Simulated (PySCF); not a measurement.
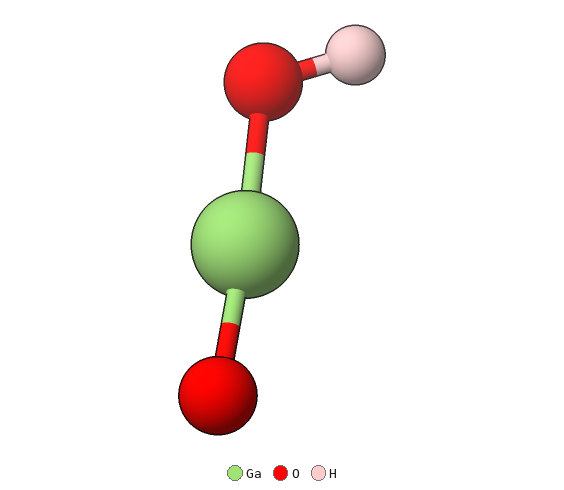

Ball-and-stick drawing of a structure.

What is the molecular formula?

GaHO₂, 4 atoms: 1 gallium, 1 hydrogen and 2 oxygen.

Count the bonded pairs by element.

2 Ga–O, 1 O–H. Sticks follow a distance rule.

More results for the same structure follow; atom numbers are the same in all pictures, views and colours differ. The computed structure is the end point of a PBE0/def2-TZVP optimisation.

Electronic properties

Method: RKS-based PBE0, Ga def2-TZVP, O def2-TZVP, H def2-TZVP; non-relativistic; density fitting (PySCF 2.14.0).

Give the mean static polarisability at this level.

32.0 bohr³.

What is the harmonic zero-point energy?

40.5 kJ/mol.

Estimate the ideal-gas entropy at 298 K (rigid rotor, harmonic).

273.0 J/(mol K).

Estimate the HOMO energy (Kohn–Sham orbital).

−7.81 eV.

Dipole moment

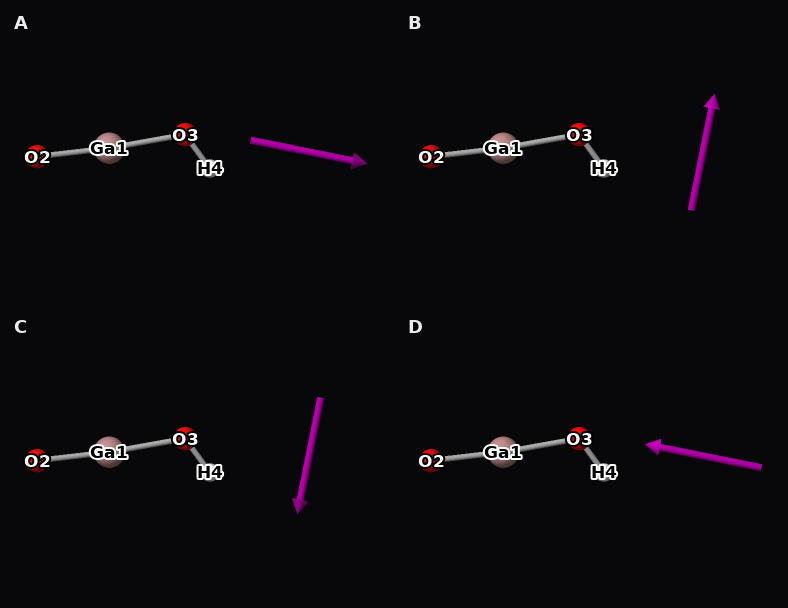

The same molecule four times, each with an arrow. Properties computed with RKS-based PBE0, Ga def2-TZVP, O def2-TZVP, H def2-TZVP; non-relativistic; density fitting (PySCF 2.14.0).

Which arrow points along the dipole moment, from the negative to the positive end?

A. The dipole moment is 4.41 D; it points from the side of O2 to the side of H4 (the outermost atoms at the two ends).

Bond orders

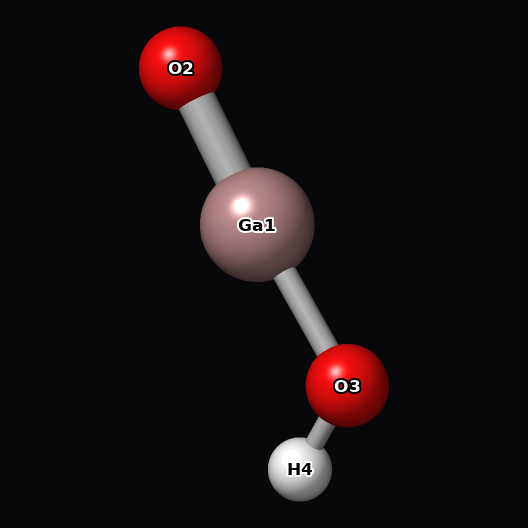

The thickness of each stick grows with its Mayer bond order. Computed with PBE0/def2-TZVP (PySCF 2.14.0).

Which bond has the highest Mayer bond order?

Ga1–O2, 2.13, at a length of 1.644 Å.

Which bond has the lowest Mayer bond order?

O3–H4, 0.87, at 0.961 Å.

List the Mayer bond orders of Ga1–O2, Ga1–O3, O3–H4.

```
  bond  Mayer order  length (Å)
Ga1–O2         2.13       1.644
Ga1–O3         1.22       1.747
 O3–H4         0.87       0.961
```

Timing: the PySCF run behind this (4 atoms in its input) took 23 s of wall time on 4 threads (processor not recorded).
